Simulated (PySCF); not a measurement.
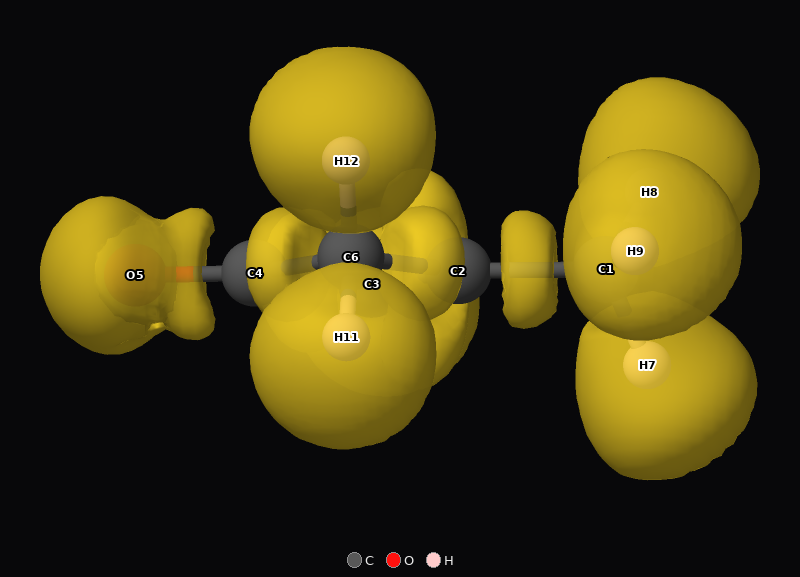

Figure 1: C₅H₆O. Isosurface of the ELF at 0.75 (yellow), seen from one side. Only the valence region is drawn (cores and ρ < 0.01 e/Å³ removed).

Geometry: GFN2-xTB.

These are results of PBE0/pcSseg-1, SCF density, gas phase, non-relativistic (PySCF), not measurements.

| atom | x (Å) | y (Å) | z (Å) |
| --- | --- | --- | --- |
| C | 1.7162 | -0.2324 | -0.0979 |
| C | 0.2426 | -0.1625 | -0.0301 |
| C | -0.7591 | -1.0649 | -0.0528 |
| C | -1.7865 | -0.0254 | 0.0772 |
| O | -2.9808 | 0.0246 | 0.1409 |
| C | -0.6661 | 1.0424 | 0.1056 |
| H | 2.1035 | -0.7969 | 0.7503 |
| H | 2.0303 | -0.7513 | -1.0031 |
| H | 2.1507 | 0.7639 | -0.0880 |
| H | -0.7994 | -2.1356 | -0.1324 |
| H | -0.5834 | 1.6001 | 1.0374 |
| H | -0.6668 | 1.7373 | -0.7330 |

### Where are the electrons localised?

The ELF exceeds this value in five regions between bonded C–C atoms (shared pairs), six regions around hydrogen nuclei and one region on O in which the atom's valence shell and bonds are merged.

Values along some short contacts:
C–O (1.20 Å): the ELF peaks at about 0.85 between the atoms; a short, multiple covalent bond. C–C (1.35 Å): the ELF peaks at about 0.90 between the atoms; localised, covalent bonding.

The PBE0/pcSseg-1 NMR shielding run behind this (12 atoms in its input) took 11 s on one thread of Arm Neoverse V2, with a peak memory of 0.65 GiB. The host was shared, so the time is rough.
